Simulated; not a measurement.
Run report: BN$_{2}$H$_{5}$, molecular dynamics (part 1 of 3)

The run: molecular dynamics of BN$_{2}$H$_{5}$. Method and program: RKS PBE-D4/6-31G*.

It belongs to a series of runs on one base structure; here: dynamics from the start.

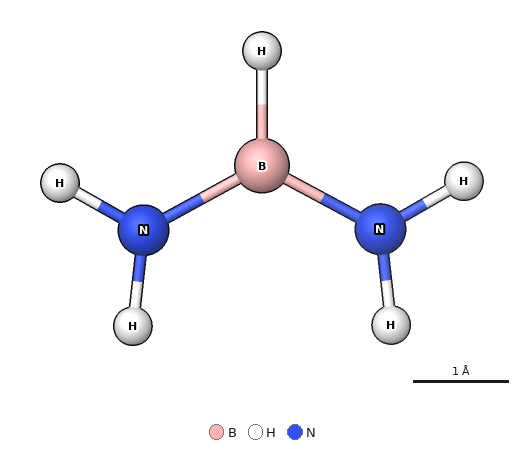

The input geometry (ball-and-stick view, seen on its broad side).

## The input
```yaml
crystal:
  periodic: [false, false, false]
  atoms:
    - { symbol: B, position_ang: [-0.001163, -0.254067, -0.153234] }
    - { symbol: H, position_ang: [-0.003977, -0.886302, 0.87722] }
    - { symbol: "N", position_ang: [1.249789, 0.065024, -0.748384] }
    - { symbol: H, position_ang: [2.129264, -0.218949, -0.330508] }
    - { symbol: H, position_ang: [1.364439, 0.593583, -1.610115] }
    - { symbol: "N", position_ang: [-1.248931, 0.13436, -0.712784] }
    - { symbol: H, position_ang: [-2.130527, -0.10195, -0.270373] }
    - { symbol: H, position_ang: [-1.358894, 0.6683, -1.571821] }
basis:
  gaussian: { orbitals: "6-31G*" }
hamiltonian:
  xc: pbe
  dispersion: d4
md:
  timestep: 0.25
  n_steps: 250
  ensemble: nvt_langevin
  temperature: 700.0
  initial_velocities: maxwell_boltzmann
  seed: 774063
  friction: 0.02
  temperature_schedule:
    - { n_steps: 62, end_temperature: 700.0 }
    - { n_steps: 188, end_temperature: 10.0 }
```

Launch command:
```bash
dft run input.yaml --threads 1 --pin off --max-ram 2048MiB --backend cpu --events-out ev --progress --plain --runs-dir out
```

## Log
```
Engine: dft, x86_64-unknown-linux-gnu
Functional definition: PBE
  parameter kappa = 0.804
  parameter beta = 0.06672455060314922
  exchange = pbe_x(kappa = kappa, mu = beta*pi^2/3)
  correlation = pbe_c(beta = beta)
729 factors; their error is unknown
mean field evaluation 1: about -3723.6495 eV, gradient 7.5e1 eV
mean field evaluation 2: about -3705.1275 eV, gradient 1.1e2 eV
mean field evaluation 4: about -3734.6413 eV, gradient 4.1e0 eV
mean field evaluation 8: about -3734.6464 eV, gradient 3.2e-2 eV
mean field -3734.64637176 eV, -137.2457227279 hartree, gradient 6.7e-5 eV, S^2 0.000000; 0 other end points of the search recorded, 0 dependent functions left out
the calculation of the forces begins
reference -3734.64639382 eV, -137.2457235385 hartree; 12, 12 occupied and 43, 43 virtual orbitals, 729 factors
md step     0: t =     0.00 fs  T =   612.5 K (target 700.0 K)  F+E_penalty+E_count = -3734.73395544 eV  E_kin = 0.633374 eV  (23 SCF iters)
these checks for a lower state are left out or cut short: starts, cluster_reference, orbital_swaps, neighbouring_geometries, increment
729 factors; their error is unknown
mean field evaluation 16: about -3734.6841 eV, gradient 1.0e-3 eV
mean field -3734.64239335 eV, -137.2455765241 hartree, gradient 1.8e-5 eV, S^2 0.000000; 0 other end points of the search recorded, 0 dependent functions left out
the calculation of the forces begins
reference -3734.64241540 eV, -137.2455773344 hartree; 12, 12 occupied and 43, 43 virtual orbitals, 729 factors
md step     1: t =     0.25 fs  T =   645.4 K (target 700.0 K)  F+E_penalty+E_count = -3734.72992943 eV  E_kin = 0.667425 eV  (29 SCF iters)
[... from here on the SCF iterations and repeated set-up lines of each step are left out, up to the last step ...]
md step     2: t =     0.50 fs  T =   588.7 K (target 700.0 K)  F+E_penalty+E_count = -3734.71831641 eV  E_kin = 0.608761 eV  (28 SCF iters)
md step     3: t =     0.75 fs  T =   584.2 K (target 700.0 K)  F+E_penalty+E_count = -3734.69983543 eV  E_kin = 0.604127 eV  (29 SCF iters)
md step     4: t =     1.00 fs  T =   613.3 K (target 700.0 K)  F+E_penalty+E_count = -3734.67504530 eV  E_kin = 0.634242 eV  (29 SCF iters)
md step     5: t =     1.25 fs  T =   573.8 K (target 700.0 K)  F+E_penalty+E_count = -3734.64676036 eV  E_kin = 0.593367 eV  (28 SCF iters)
md step     6: t =     1.50 fs  T =   556.3 K (target 700.0 K)  F+E_penalty+E_count = -3734.61669209 eV  E_kin = 0.575259 eV  (29 SCF iters)
md step     7: t =     1.75 fs  T =   547.3 K (target 700.0 K)  F+E_penalty+E_count = -3734.58503475 eV  E_kin = 0.565912 eV  (29 SCF iters)
md step     8: t =     2.00 fs  T =   518.5 K (target 700.0 K)  F+E_penalty+E_count = -3734.55525883 eV  E_kin = 0.536221 eV  (29 SCF iters)
md step     9: t =     2.25 fs  T =   438.9 K (target 700.0 K)  F+E_penalty+E_count = -3734.53034392 eV  E_kin = 0.453886 eV  (28 SCF iters)
md step    10: t =     2.50 fs  T =   390.4 K (target 700.0 K)  F+E_penalty+E_count = -3734.51165636 eV  E_kin = 0.403687 eV  (28 SCF iters)
md step    11: t =     2.75 fs  T =   409.1 K (target 700.0 K)  F+E_penalty+E_count = -3734.49965155 eV  E_kin = 0.423090 eV  (29 SCF iters)
md step    12: t =     3.00 fs  T =   396.4 K (target 700.0 K)  F+E_penalty+E_count = -3734.49254033 eV  E_kin = 0.409915 eV  (28 SCF iters)
md step    13: t =     3.25 fs  T =   388.2 K (target 700.0 K)  F+E_penalty+E_count = -3734.48897377 eV  E_kin = 0.401417 eV  (29 SCF iters)
md step    14: t =     3.50 fs  T =   352.2 K (target 700.0 K)  F+E_penalty+E_count = -3734.48952520 eV  E_kin = 0.364225 eV  (29 SCF iters)
md step    15: t =     3.75 fs  T =   349.7 K (target 700.0 K)  F+E_penalty+E_count = -3734.49194964 eV  E_kin = 0.361571 eV  (28 SCF iters)
md step    16: t =     4.00 fs  T =   352.5 K (target 700.0 K)  F+E_penalty+E_count = -3734.49300937 eV  E_kin = 0.364551 eV  (26 SCF iters)
md step    17: t =     4.25 fs  T =   374.8 K (target 700.0 K)  F+E_penalty+E_count = -3734.49165306 eV  E_kin = 0.387595 eV  (30 SCF iters)
md step    18: t =     4.50 fs  T =   372.6 K (target 700.0 K)  F+E_penalty+E_count = -3734.48681093 eV  E_kin = 0.385316 eV  (30 SCF iters)
md step    19: t =     4.75 fs  T =   384.9 K (target 700.0 K)  F+E_penalty+E_count = -3734.47649156 eV  E_kin = 0.398009 eV  (29 SCF iters)
md step    20: t =     5.00 fs  T =   360.9 K (target 700.0 K)  F+E_penalty+E_count = -3734.45975232 eV  E_kin = 0.373193 eV  (30 SCF iters)
md step    21: t =     5.25 fs  T =   389.2 K (target 700.0 K)  F+E_penalty+E_count = -3734.43557984 eV  E_kin = 0.402421 eV  (30 SCF iters)
md step    22: t =     5.50 fs  T =   317.1 K (target 700.0 K)  F+E_penalty+E_count = -3734.40556281 eV  E_kin = 0.327913 eV  (30 SCF iters)
md step    23: t =     5.75 fs  T =   306.9 K (target 700.0 K)  F+E_penalty+E_count = -3734.37300100 eV  E_kin = 0.317350 eV  (30 SCF iters)
md step    24: t =     6.00 fs  T =   295.7 K (target 700.0 K)  F+E_penalty+E_count = -3734.33796695 eV  E_kin = 0.305750 eV  (30 SCF iters)
md step    25: t =     6.25 fs  T =   270.6 K (target 700.0 K)  F+E_penalty+E_count = -3734.30399575 eV  E_kin = 0.279778 eV  (29 SCF iters)
md step    26: t =     6.50 fs  T =   251.1 K (target 700.0 K)  F+E_penalty+E_count = -3734.27371619 eV  E_kin = 0.259672 eV  (30 SCF iters)
md step    27: t =     6.75 fs  T =   216.7 K (target 700.0 K)  F+E_penalty+E_count = -3734.25125771 eV  E_kin = 0.224092 eV  (29 SCF iters)
md step    28: t =     7.00 fs  T =   209.1 K (target 700.0 K)  F+E_penalty+E_count = -3734.24086028 eV  E_kin = 0.216220 eV  (30 SCF iters)
md step    29: t =     7.25 fs  T =   213.1 K (target 700.0 K)  F+E_penalty+E_count = -3734.24078386 eV  E_kin = 0.220360 eV  (31 SCF iters)
md step    30: t =     7.50 fs  T =   203.9 K (target 700.0 K)  F+E_penalty+E_count = -3734.25090725 eV  E_kin = 0.210875 eV  (31 SCF iters)
md step    31: t =     7.75 fs  T =   227.9 K (target 700.0 K)  F+E_penalty+E_count = -3734.26903214 eV  E_kin = 0.235643 eV  (31 SCF iters)
md step    32: t =     8.00 fs  T =   235.1 K (target 700.0 K)  F+E_penalty+E_count = -3734.28991132 eV  E_kin = 0.243134 eV  (31 SCF iters)
md step    33: t =     8.25 fs  T =   259.0 K (target 700.0 K)  F+E_penalty+E_count = -3734.31110794 eV  E_kin = 0.267877 eV  (30 SCF iters)
md step    34: t =     8.50 fs  T =   280.5 K (target 700.0 K)  F+E_penalty+E_count = -3734.33088601 eV  E_kin = 0.290040 eV  (26 SCF iters)
md step    35: t =     8.75 fs  T =   321.3 K (target 700.0 K)  F+E_penalty+E_count = -3734.34816139 eV  E_kin = 0.332291 eV  (30 SCF iters)
md step    36: t =     9.00 fs  T =   307.8 K (target 700.0 K)  F+E_penalty+E_count = -3734.36066301 eV  E_kin = 0.318309 eV  (30 SCF iters)
md step    37: t =     9.25 fs  T =   317.7 K (target 700.0 K)  F+E_penalty+E_count = -3734.36910551 eV  E_kin = 0.328566 eV  (30 SCF iters)
md step    38: t =     9.50 fs  T =   327.4 K (target 700.0 K)  F+E_penalty+E_count = -3734.37401473 eV  E_kin = 0.338578 eV  (29 SCF iters)
md step    39: t =     9.75 fs  T =   300.7 K (target 700.0 K)  F+E_penalty+E_count = -3734.37461716 eV  E_kin = 0.310930 eV  (30 SCF iters)
md step    40: t =    10.00 fs  T =   270.8 K (target 700.0 K)  F+E_penalty+E_count = -3734.37174110 eV  E_kin = 0.280016 eV  (30 SCF iters)
md step    41: t =    10.25 fs  T =   249.1 K (target 700.0 K)  F+E_penalty+E_count = -3734.36773040 eV  E_kin = 0.257577 eV  (28 SCF iters)
md step    42: t =    10.50 fs  T =   286.3 K (target 700.0 K)  F+E_penalty+E_count = -3734.36340420 eV  E_kin = 0.296069 eV  (29 SCF iters)
md step    43: t =    10.75 fs  T =   284.2 K (target 700.0 K)  F+E_penalty+E_count = -3734.35845699 eV  E_kin = 0.293897 eV  (29 SCF iters)
md step    44: t =    11.00 fs  T =   273.7 K (target 700.0 K)  F+E_penalty+E_count = -3734.35542096 eV  E_kin = 0.283068 eV  (29 SCF iters)
md step    45: t =    11.25 fs  T =   263.8 K (target 700.0 K)  F+E_penalty+E_count = -3734.35662442 eV  E_kin = 0.272791 eV  (29 SCF iters)
md step    46: t =    11.50 fs  T =   283.6 K (target 700.0 K)  F+E_penalty+E_count = -3734.36426780 eV  E_kin = 0.293264 eV  (29 SCF iters)
md step    47: t =    11.75 fs  T =   313.7 K (target 700.0 K)  F+E_penalty+E_count = -3734.37892807 eV  E_kin = 0.324426 eV  (29 SCF iters)
md step    48: t =    12.00 fs  T =   331.0 K (target 700.0 K)  F+E_penalty+E_count = -3734.40013819 eV  E_kin = 0.342233 eV  (29 SCF iters)
md step    49: t =    12.25 fs  T =   360.0 K (target 700.0 K)  F+E_penalty+E_count = -3734.42511568 eV  E_kin = 0.372280 eV  (30 SCF iters)
md step    50: t =    12.50 fs  T =   360.5 K (target 700.0 K)  F+E_penalty+E_count = -3734.45127268 eV  E_kin = 0.372748 eV  (29 SCF iters)
md step    51: t =    12.75 fs  T =   407.2 K (target 700.0 K)  F+E_penalty+E_count = -3734.47651929 eV  E_kin = 0.421070 eV  (28 SCF iters)
md step    52: t =    13.00 fs  T =   441.0 K (target 700.0 K)  F+E_penalty+E_count = -3734.49996956 eV  E_kin = 0.456018 eV  (27 SCF iters)
md step    53: t =    13.25 fs  T =   470.0 K (target 700.0 K)  F+E_penalty+E_count = -3734.52148230 eV  E_kin = 0.486006 eV  (29 SCF iters)
md step    54: t =    13.50 fs  T =   476.6 K (target 700.0 K)  F+E_penalty+E_count = -3734.53851423 eV  E_kin = 0.492816 eV  (30 SCF iters)
md step    55: t =    13.75 fs  T =   474.7 K (target 700.0 K)  F+E_penalty+E_count = -3734.54924211 eV  E_kin = 0.490894 eV  (28 SCF iters)
md step    56: t =    14.00 fs  T =   490.6 K (target 700.0 K)  F+E_penalty+E_count = -3734.55337519 eV  E_kin = 0.507354 eV  (29 SCF iters)
md step    57: t =    14.25 fs  T =   481.1 K (target 700.0 K)  F+E_penalty+E_count = -3734.55172556 eV  E_kin = 0.497465 eV  (28 SCF iters)
md step    58: t =    14.50 fs  T =   455.9 K (target 700.0 K)  F+E_penalty+E_count = -3734.54617892 eV  E_kin = 0.471420 eV  (30 SCF iters)
md step    59: t =    14.75 fs  T =   478.7 K (target 700.0 K)  F+E_penalty+E_count = -3734.53803680 eV  E_kin = 0.495005 eV  (31 SCF iters)
md step    60: t =    15.00 fs  T =   471.0 K (target 700.0 K)  F+E_penalty+E_count = -3734.52921476 eV  E_kin = 0.487021 eV  (31 SCF iters)
md step    61: t =    15.25 fs  T =   471.6 K (target 700.0 K)  F+E_penalty+E_count = -3734.51977805 eV  E_kin = 0.487668 eV  (30 SCF iters)
md step    62: t =    15.50 fs  T =   448.7 K (target 700.0 K)  F+E_penalty+E_count = -3734.51140971 eV  E_kin = 0.463992 eV  (30 SCF iters)
md step    63: t =    15.75 fs  T =   409.8 K (target 698.2 K)  F+E_penalty+E_count = -3734.50539996 eV  E_kin = 0.423762 eV  (30 SCF iters)
md step    64: t =    16.00 fs  T =   382.3 K (target 694.5 K)  F+E_penalty+E_count = -3734.50204322 eV  E_kin = 0.395337 eV  (30 SCF iters)
md step    65: t =    16.25 fs  T =   381.7 K (target 690.8 K)  F+E_penalty+E_count = -3734.50426952 eV  E_kin = 0.394659 eV  (31 SCF iters)
md step    66: t =    16.50 fs  T =   412.6 K (target 687.2 K)  F+E_penalty+E_count = -3734.51079529 eV  E_kin = 0.426706 eV  (31 SCF iters)
md step    67: t =    16.75 fs  T =   439.0 K (target 683.5 K)  F+E_penalty+E_count = -3734.51919623 eV  E_kin = 0.453917 eV  (31 SCF iters)
md step    68: t =    17.00 fs  T =   438.4 K (target 679.8 K)  F+E_penalty+E_count = -3734.52836154 eV  E_kin = 0.453346 eV  (31 SCF iters)
md step    69: t =    17.25 fs  T =   498.6 K (target 676.1 K)  F+E_penalty+E_count = -3734.53648509 eV  E_kin = 0.515549 eV  (30 SCF iters)
md step    70: t =    17.50 fs  T =   552.5 K (target 672.5 K)  F+E_penalty+E_count = -3734.54218468 eV  E_kin = 0.571300 eV  (25 SCF iters)
md step    71: t =    17.75 fs  T =   566.3 K (target 668.8 K)  F+E_penalty+E_count = -3734.54358233 eV  E_kin = 0.585595 eV  (31 SCF iters)
md step    72: t =    18.00 fs  T =   550.4 K (target 665.1 K)  F+E_penalty+E_count = -3734.53915441 eV  E_kin = 0.569194 eV  (30 SCF iters)
md step    73: t =    18.25 fs  T =   506.8 K (target 661.5 K)  F+E_penalty+E_count = -3734.52947577 eV  E_kin = 0.524103 eV  (30 SCF iters)
md step    74: t =    18.50 fs  T =   477.4 K (target 657.8 K)  F+E_penalty+E_count = -3734.51496900 eV  E_kin = 0.493633 eV  (30 SCF iters)
md step    75: t =    18.75 fs  T =   448.4 K (target 654.1 K)  F+E_penalty+E_count = -3734.49655508 eV  E_kin = 0.463679 eV  (30 SCF iters)
md step    76: t =    19.00 fs  T =   407.5 K (target 650.5 K)  F+E_penalty+E_count = -3734.47512400 eV  E_kin = 0.421342 eV  (30 SCF iters)
md step    77: t =    19.25 fs  T =   406.8 K (target 646.8 K)  F+E_penalty+E_count = -3734.45059972 eV  E_kin = 0.420654 eV  (30 SCF iters)
md step    78: t =    19.50 fs  T =   382.2 K (target 643.1 K)  F+E_penalty+E_count = -3734.42530761 eV  E_kin = 0.395251 eV  (30 SCF iters)
md step    79: t =    19.75 fs  T =   374.3 K (target 639.4 K)  F+E_penalty+E_count = -3734.40131698 eV  E_kin = 0.387037 eV  (31 SCF iters)
md step    80: t =    20.00 fs  T =   393.5 K (target 635.8 K)  F+E_penalty+E_count = -3734.37726485 eV  E_kin = 0.406895 eV  (30 SCF iters)
md step    81: t =    20.25 fs  T =   370.2 K (target 632.1 K)  F+E_penalty+E_count = -3734.35266398 eV  E_kin = 0.382831 eV  (30 SCF iters)
md step    82: t =    20.50 fs  T =   353.9 K (target 628.4 K)  F+E_penalty+E_count = -3734.33143626 eV  E_kin = 0.365999 eV  (30 SCF iters)
md step    83: t =    20.75 fs  T =   306.7 K (target 624.8 K)  F+E_penalty+E_count = -3734.31721766 eV  E_kin = 0.317140 eV  (30 SCF iters)
md step    84: t =    21.00 fs  T =   296.1 K (target 621.1 K)  F+E_penalty+E_count = -3734.30966753 eV  E_kin = 0.306210 eV  (29 SCF iters)
md step    85: t =    21.25 fs  T =   312.0 K (target 617.4 K)  F+E_penalty+E_count = -3734.30964902 eV  E_kin = 0.322638 eV  (29 SCF iters)
md step    86: t =    21.50 fs  T =   330.5 K (target 613.8 K)  F+E_penalty+E_count = -3734.31654391 eV  E_kin = 0.341740 eV  (29 SCF iters)
md step    87: t =    21.75 fs  T =   341.1 K (target 610.1 K)  F+E_penalty+E_count = -3734.32827114 eV  E_kin = 0.352680 eV  (25 SCF iters)
md step    88: t =    22.00 fs  T =   363.3 K (target 606.4 K)  F+E_penalty+E_count = -3734.34197924 eV  E_kin = 0.375652 eV  (29 SCF iters)
md step    89: t =    22.25 fs  T =   387.0 K (target 602.7 K)  F+E_penalty+E_count = -3734.35537454 eV  E_kin = 0.400232 eV  (29 SCF iters)
md step    90: t =    22.50 fs  T =   368.9 K (target 599.1 K)  F+E_penalty+E_count = -3734.36629004 eV  E_kin = 0.381442 eV  (29 SCF iters)
md step    91: t =    22.75 fs  T =   371.1 K (target 595.4 K)  F+E_penalty+E_count = -3734.37262277 eV  E_kin = 0.383773 eV  (29 SCF iters)
md step    92: t =    23.00 fs  T =   400.0 K (target 591.7 K)  F+E_penalty+E_count = -3734.37610099 eV  E_kin = 0.413660 eV  (29 SCF iters)
md step    93: t =    23.25 fs  T =   428.7 K (target 588.1 K)  F+E_penalty+E_count = -3734.37761491 eV  E_kin = 0.443295 eV  (30 SCF iters)
md step    94: t =    23.50 fs  T =   436.3 K (target 584.4 K)  F+E_penalty+E_count = -3734.37671637 eV  E_kin = 0.451174 eV  (30 SCF iters)
md step    95: t =    23.75 fs  T =   411.6 K (target 580.7 K)  F+E_penalty+E_count = -3734.37335041 eV  E_kin = 0.425654 eV  (30 SCF iters)
md step    96: t =    24.00 fs  T =   427.9 K (target 577.0 K)  F+E_penalty+E_count = -3734.36981421 eV  E_kin = 0.442443 eV  (30 SCF iters)
md step    97: t =    24.25 fs  T =   426.4 K (target 573.4 K)  F+E_penalty+E_count = -3734.36700996 eV  E_kin = 0.440931 eV  (30 SCF iters)
md step    98: t =    24.50 fs  T =   440.1 K (target 569.7 K)  F+E_penalty+E_count = -3734.36618971 eV  E_kin = 0.455147 eV  (30 SCF iters)
md step    99: t =    24.75 fs  T =   461.3 K (target 566.0 K)  F+E_penalty+E_count = -3734.37016734 eV  E_kin = 0.477005 eV  (31 SCF iters)
md step   100: t =    25.00 fs  T =   452.1 K (target 562.4 K)  F+E_penalty+E_count = -3734.37760816 eV  E_kin = 0.467551 eV  (31 SCF iters)
md step   101: t =    25.25 fs  T =   470.9 K (target 558.7 K)  F+E_penalty+E_count = -3734.38602250 eV  E_kin = 0.486976 eV  (30 SCF iters)
md step   102: t =    25.50 fs  T =   471.1 K (target 555.0 K)  F+E_penalty+E_count = -3734.39459585 eV  E_kin = 0.487195 eV  (30 SCF iters)
md step   103: t =    25.75 fs  T =   472.1 K (target 551.4 K)  F+E_penalty+E_count = -3734.40383322 eV  E_kin = 0.488222 eV  (30 SCF iters)
md step   104: t =    26.00 fs  T =   472.1 K (target 547.7 K)  F+E_penalty+E_count = -3734.41414164 eV  E_kin = 0.488155 eV  (25 SCF iters)
md step   105: t =    26.25 fs  T =   503.6 K (target 544.0 K)  F+E_penalty+E_count = -3734.42476516 eV  E_kin = 0.520802 eV  (29 SCF iters)
md step   106: t =    26.50 fs  T =   516.9 K (target 540.3 K)  F+E_penalty+E_count = -3734.43455123 eV  E_kin = 0.534556 eV  (30 SCF iters)
md step   107: t =    26.75 fs  T =   481.5 K (target 536.7 K)  F+E_penalty+E_count = -3734.44245055 eV  E_kin = 0.497931 eV  (30 SCF iters)
md step   108: t =    27.00 fs  T =   488.7 K (target 533.0 K)  F+E_penalty+E_count = -3734.44796922 eV  E_kin = 0.505350 eV  (31 SCF iters)
```

The PBE-D4/6-31G* dynamics run behind this (8 atoms in its input) took 2.7 min on one thread of Intel Xeon 6975P-C (Granite Rapids), with a peak memory of 0.11 GiB. The host was shared with other jobs. The program was a development build.
